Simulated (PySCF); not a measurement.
## Electronic structure of H10NO3Si3Ta (Ta(NH)(OSiH3)3) in real space

The calculation's input:

```
{"job": {"kind": "uv", "xc": "PBE0", "basis": "def2-SVPD", "ip": false, "nstates": 10}, "charge": 0, "multiplicity": 1}
Ta    -0.016370    -0.022761     0.089461
N      0.329629    -0.234014     1.812181
H      0.532816    -0.349288     2.796400
O      1.386008    -0.847928    -0.918716
Si     2.852029    -1.627123    -1.073986
H      2.944872    -2.742301    -0.085910
H      3.962296    -0.658499    -0.833367
H      2.962257    -2.174305    -2.457001
O     -0.090906     1.851157    -0.285851
Si     0.024416     3.482149     0.036467
H      0.219350     3.702314     1.500179
H     -1.229409     4.156724    -0.408926
H      1.184969     4.047572    -0.712074
O     -1.696610    -0.856986    -0.285523
Si    -3.052196    -1.732393     0.135921
H     -3.107890    -1.904985     1.617966
H     -2.994396    -3.070725    -0.521317
H     -4.267195    -1.001699    -0.328177
```

Command:

```sh
OMP_NUM_THREADS=1 python probes_run.py task.json out
```

Geometry: PBE0-D3(BJ)/def2-SVP; core potentials replace the inner electrons of Ta.

Level of theory: PBE0/def2-SVPD, SCF density, gas phase, scalar-relativistic core potentials on the heavy atoms in PySCF.

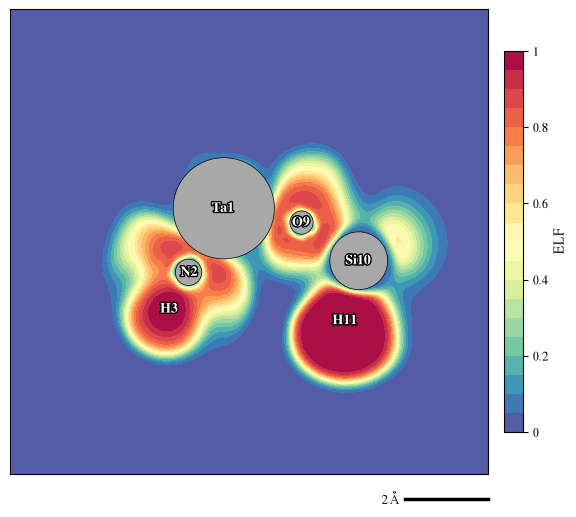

Figure 1. Electron localisation function on the plane of atoms N2, Ta1 and O9. Grey discs cover the atomic cores.

Question: What does the map show?

Answer: The section cuts through Ta, N, H, O and Si sites. Si–O (1.67 Å): the ELF peaks at about 0.90 between the atoms: a shared but strongly polarised pair. Ta–N (1.77 Å): the ELF peaks at about 0.80 in the valence shell of N, 0.6 Å from its nucleus, and drops to about 0.30 between the two atoms. Ta–O (1.91 Å): the ELF peaks at about 0.85 in the valence shell of O, 0.6 Å from its nucleus, and drops to about 0.20 between the two atoms. N–H (1.01 Å): the ELF climbs to about 1 towards the hydrogen, as it does in any bond to H: an ordinary covalent bond to hydrogen. Si–H (1.49 Å): the ELF climbs to about 1 towards the hydrogen.

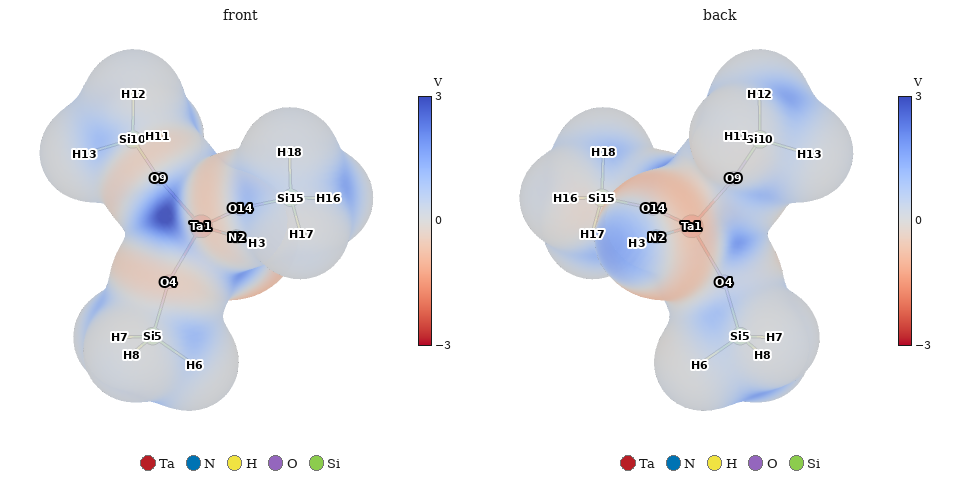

Figure 2. The electrostatic potential painted on the density surface at 0.002 e/bohr³, seen from the front and from behind; the colour scale runs from red (negative) to blue (positive).

Question: Describe the electrostatic potential map.

Answer: The most negative region (about −0.8 V) lies over N2, the most positive (about +2.4 V) over Ta1.

Timing: the TDDFT PBE0/def2-SVPD run behind this (18 atoms in its input) took 4.4 min (wall time) on one thread of AMD EPYC, with a peak memory of 1.4 GiB. The host was shared with other jobs, which can slow a run.
